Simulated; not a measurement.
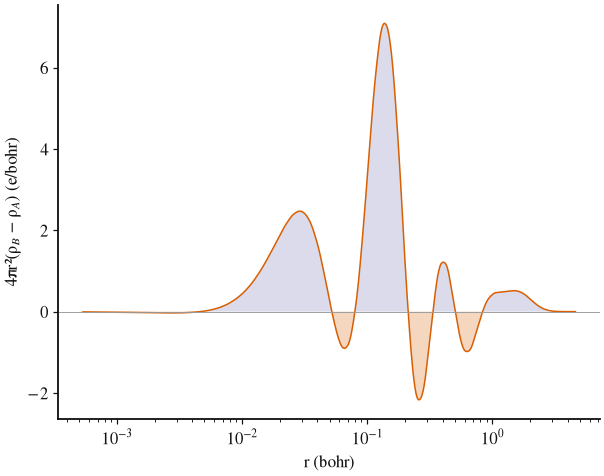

Two charge states of plutonium were computed: Pu¹⁰⁺ in [Ne] 3s2 3p5 3d10 4s2 4p6 4d10 4f14 5s2 5p6 5d10 5f3 6s2 6p2 (high spin); Pu⁹⁺ in [Xe] 4f14 5d10 5f3 6s2 6p2 (high spin). Method: scalar-relativistic Kohn-Sham, r2SCAN, spin-polarised, spherical densities, finite nucleus; computed with the in-house radial solver.

The plot shows the radial density of run B less that of run A; on the logarithmic r axis, areas aren't charges.

Assign A and B and describe the change of the density.

Answer. A is Pu¹⁰⁺ in [Ne] 3s2 3p5 3d10 4s2 4p6 4d10 4f14 5s2 5p6 5d10 5f3 6s2 6p2 (high spin); B is Pu⁹⁺ in [Xe] 4f14 5d10 5f3 6s2 6p2 (high spin). B holds 1.4 electrons more than A where the difference is positive (most at r = 0.14 bohr) and 0.38 electrons fewer where it is negative (most at r = 0.26 bohr), a net change of +1. The energy of B less that of A is −4931 eV.

Cost: of two timed runs behind this, the shorter took 0.26 s of wall time and the longer 0.28 s, on one thread (processor not recorded).
